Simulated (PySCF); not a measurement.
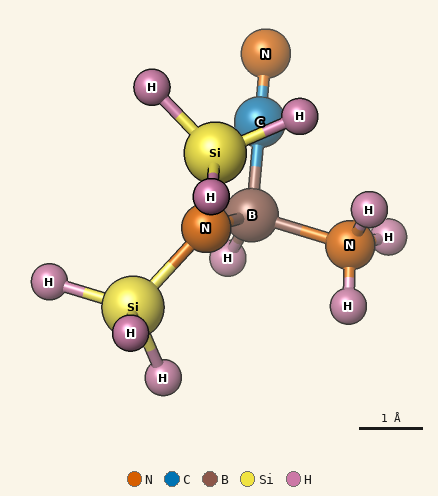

*The structure as given in the input (ball-and-stick view, seen at a tilt).*

Bond lengths as drawn: B–C 1.55 Å, B–H 1.19 Å, B–N 1.51 to 1.68 Å, C–N 1.15 Å, H–N 1.02 Å, H–Si 1.46 to 1.48 Å and N–Si 1.73 Å.

# CH10BN3Si2: NMR shielding calculation

- system: CH10BN3Si2
- method: GIAO PBE0/pcSseg-1 NMR shielding, non-relativistic, gas phase (PySCF 2.14.0)

The geometry comes from this level: GFN2-xTB. Figures and captions count atoms from 1; the log counts them from 0 in places.

**Input**
```
{"job": {"kind": "nmr", "xc": "PBE0", "basis": "pcSseg-1"}, "charge": 0, "multiplicity": 1}
N      1.234997     2.738483    -1.239441
C      1.042698     1.627681    -1.015673
B      0.793868     0.120467    -0.736778
N      1.936160    -0.279263     0.427639
N     -0.531811    -0.174544    -0.069712
Si    -1.202954     0.980181     1.034434
Si    -1.479738    -1.512347    -0.626115
H      1.035681    -0.555686    -1.683530
H      1.820376    -1.264430     0.643831
H      2.883548    -0.083394     0.117976
H      1.703384     0.277238     1.246362
H     -2.064719     1.975129     0.396490
H     -0.066531     1.648346     1.700906
H     -1.939907     0.235537     2.059603
H     -2.281244    -1.979066     0.508685
H     -0.543636    -2.575604    -1.016823
H     -2.347171    -1.166700    -1.757762
```

The first line tells a small driver script what to run in PySCF; the rest is the geometry in Å.

Machine: 1 CPU thread, shared host.

Command:
```bash
OMP_NUM_THREADS=1 python <driver script> task.json out
```

**What the program printed**
```
coarse grid: 14808 points
cycle   1  E = -811.6077448948  dE =  5.282e-01  |g| = 5.575e-01  |ddm| = 3.635e+00
cycle   2  E = -811.5090883319  dE =  9.866e-02  |g| = 8.859e-01  |ddm| = 1.344e+00
cycle   3  E = -811.6811527422  dE = -1.721e-01  |g| = 1.299e-01  |ddm| = 8.202e-01
cycle   4  E = -811.6834518043  dE = -2.299e-03  |g| = 8.306e-02  |ddm| = 1.321e-01
cycle   5  E = -811.6848934140  dE = -1.442e-03  |g| = 2.044e-02  |ddm| = 6.947e-02
cycle   6  E = -811.6849865326  dE = -9.312e-05  |g| = 2.561e-03  |ddm| = 1.923e-02
cycle   7  E = -811.6849879798  dE = -1.447e-06  |g| = 1.112e-03  |ddm| = 3.771e-03
final grid: 132968 points
cycle   8  E = -811.7154104933  dE = -4.075e-05  |g| = 8.131e-03  |ddm| = 4.465e-02
cycle   9  E = -811.7153973836  dE =  1.311e-05  |g| = 1.136e-02  |ddm| = 1.715e-02
cycle  10  E = -811.7154246747  dE = -2.729e-05  |g| = 1.324e-03  |ddm| = 1.003e-02
cycle  11  E = -811.7154250097  dE = -3.350e-07  |g| = 4.631e-04  |ddm| = 1.266e-03
cycle  12  E = -811.7154250443  dE = -3.464e-08  |g| = 2.216e-04  |ddm| = 3.819e-04
cycle  13  E = -811.7154250544  dE = -1.007e-08  |g| = 6.847e-05  |ddm| = 1.742e-04
cycle  14  E = -811.7154250554  dE = -9.600e-10  |g| = 1.116e-05  |ddm| = 5.542e-05
```

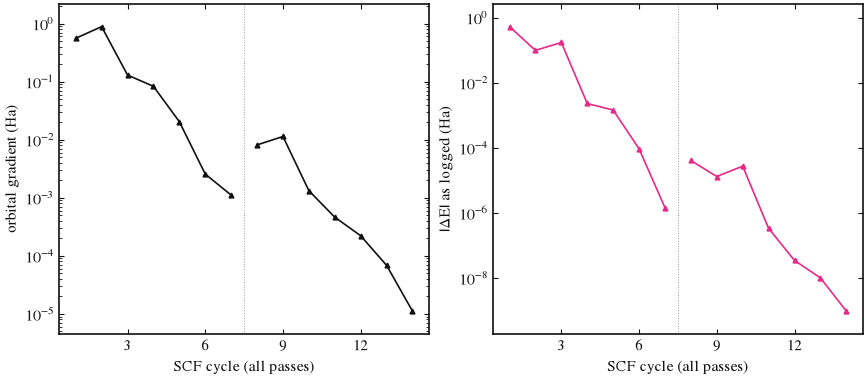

*Convergence of the self-consistent field: orbital gradient and size of the energy change against the SCF cycle. The dotted line marks the change from a coarse to the final integration grid.*

The first 7 cycles use a coarse grid, the final grid takes over at cycle 8, and the field converges after 14 cycles in all.

```
converged SCF energy = -811.7154250554

GIAO shielding tensors (ppm)
atom      isotropic    diamagn.    paramagn.     s11        s22        s33       span
  0 N      -72.546     340.232    -412.778   -248.985   -241.090    272.438    521.423
  1 C       53.026     262.690    -209.664    -69.163    -63.286    291.527    360.690
  2 B      117.396     187.812     -70.416    104.430    118.014    129.744     25.315
  3 N      210.737     318.812    -108.075    184.323    216.287    231.603     47.280
  4 N      260.187     329.544     -69.357    219.152    276.360    285.049     65.897
  5 Si     402.659     881.447    -478.788    354.194    381.869    471.914    117.721
  6 Si     393.951     880.188    -486.237    341.679    363.742    476.432    134.753
  7 H       28.656      30.058      -1.401     26.358     28.430     31.181      4.823
  8 H       29.241      31.078      -1.837     23.633     26.281     37.810     14.177
  9 H       29.053      28.646       0.407     22.925     24.545     39.689     16.763
 10 H       28.200      31.859      -3.659     22.485     26.823     35.293     12.808
 11 H       26.814      30.072      -3.257     23.481     24.209     32.753      9.273
 12 H       26.789      31.427      -4.638     23.337     26.180     30.850      7.513
 13 H       27.029      30.618      -3.588     23.643     25.347     32.099      8.456
 14 H       26.904      29.933      -3.028     23.402     25.368     31.943      8.541
 15 H       26.999      29.766      -2.767     23.250     25.776     31.972      8.722
 16 H       26.854      28.998      -2.144     23.042     24.598     32.924      9.882
```

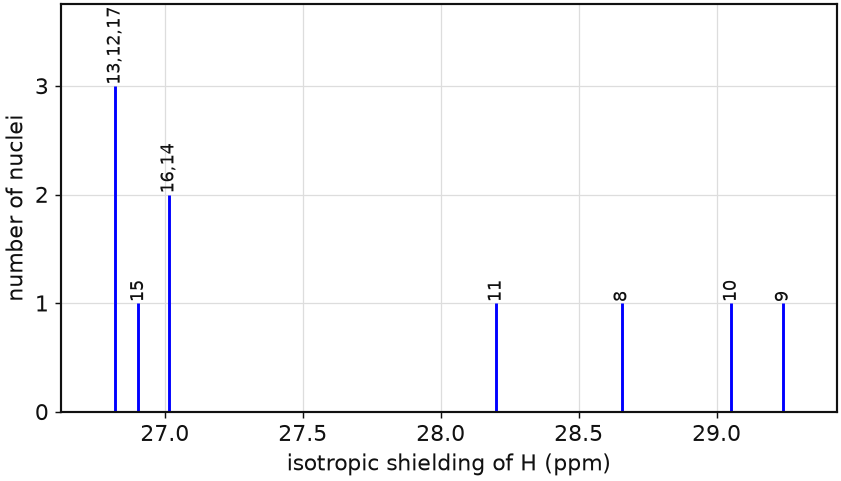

*Isotropic shieldings of the hydrogen nuclei in this fixed geometry, labelled by atom number; shielding grows to the right, so chemical shift grows to the left.*

The least shielded is H13 (26.8 ppm), the most shielded H9 (29.2 ppm).

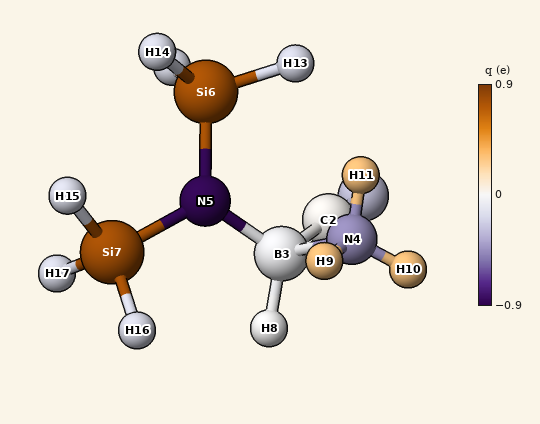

*IAO charges, as the colour of each atom (ball-and-stick view, seen at a tilt; atoms are numbered from 1 in the order of the input).*

By element: N −0.85 to −0.25, C +0.02, B −0.02, Si +0.73 to +0.75 and H −0.15 to +0.30 e.

**Key numbers**

```tsv
quantity	value
outcome	converged
total energy	−811.715425 hartree
HOMO	−7.24 eV
LUMO	−0.32 eV
dipole moment	6.30 D
isotropic shielding, N	−72.5 to 260.2 ppm
isotropic shielding, C	53.0 ppm
isotropic shielding, B	117.4 ppm
isotropic shielding, Si	394.0 to 402.7 ppm
isotropic shielding, H	26.8 to 29.2 ppm
wall time	44 s
peak memory	0.83 GiB
```

Hardware: one thread of Arm Neoverse N1. The machine was shared with other jobs.
